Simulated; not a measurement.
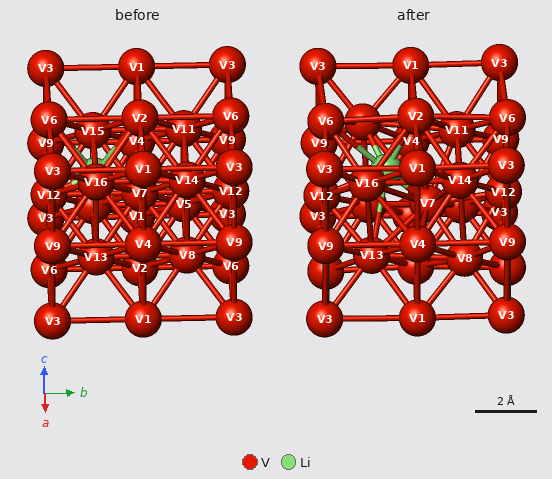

The structure of a defect cell of composition LiV16 before (left) and after (right) a relaxation, at one scale.

The picture is a ball-and-stick view of the cell of the calculation (origin shifted), seen from a free direction.

It is an interstitial Li in bcc V. The run was meant to prepare an end point of a later path (interstitial hop) calculation, from a guessed geometry; whether the relaxed structure still is that end point isn't judged here.

Theory: DFT PBE, scalar-relativistic, plane waves, PAW. Settings: plane-wave cutoff 420 eV; k-point mesh 3 × 3 × 3; occupations gaussian; smearing width 0.1 eV; no spin polarisation; atoms relaxed in a fixed cell; force threshold 0.03 eV/Å; at most 60 steps.

Question: What changed between the two?

Answer: The atom that moves furthest is a V atom (0.59 Å along [0 1 −1]). Largest moves by element: V 0.59 Å, Li 0.54 Å. The cell stays as it was. Among the contacts that change: V–V 2.615 → 3.480 Å, Li–V 1.712 → 2.357 Å, V–V 3.020 → 3.605 Å, V–V 3.020 → 2.435 Å. After 16 geometry steps the energy has fallen by 4.061 eV per cell of the calculation. Largest force component: 5.5 eV/Å at the start, 0.02 eV/Å at the end. The forces were under the threshold at step 6 (counted from 0), but the run went on from there. The run took 7 min on 4 threads of AMD EPYC 7571, on a shared host, peak memory 1 GiB.

Limits of the set-up: the periodic images lie only 6.0 Å apart, so the values are limited by the cell's size.
